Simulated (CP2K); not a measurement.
# O 1s spectrum of methylboronic acid

The O K edge of one free molecule of methylboronic acid (CH₅BO₂), computed by linear-response time-dependent DFT in CP2K (PBE with 45 % exact exchange, aug-cc-pVDZ basis) at a relaxed geometry; the core level is corrected by the GW2X method. Each line is drawn as a Gaussian of 0.5 eV full width. The dashed line marks the ionisation threshold.

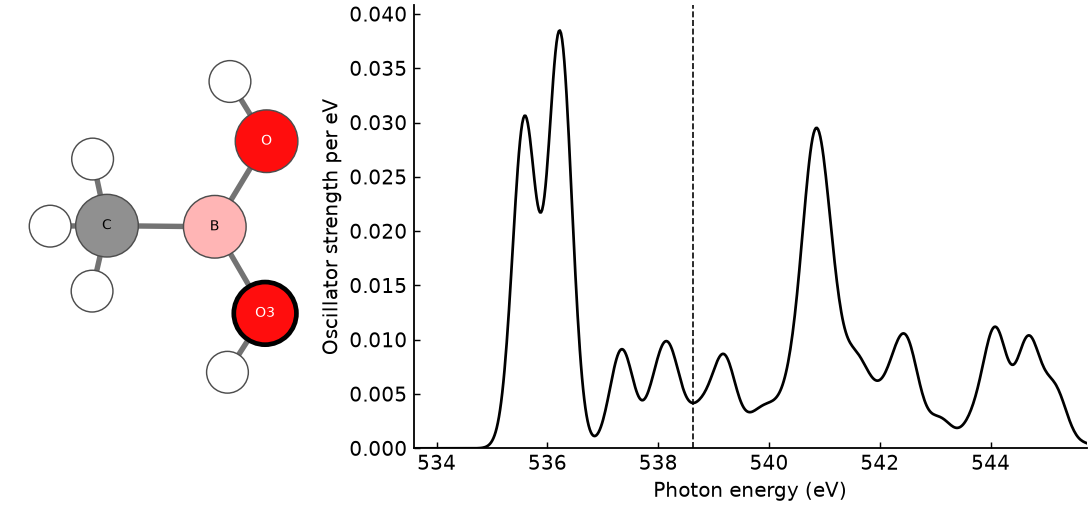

The first maximum lies at 535.6 eV, 3.0 eV below the threshold at 538.6 eV. O3 stands for two atoms with the same bonds; the curves are for one atom. Vibrations and relativity are left out; lines and thresholds can be off by up to about 3 eV. Above the threshold the continuum is cut into single lines by the finite basis, so their positions mean little.

Run time: 11 s on 2 threads of Arm Neoverse V2, shared host (CP2K, core-level spectrum, PBEh(45%), all-electron, CH5BO2, 9 atoms, basis aug-cc-pVDZ).
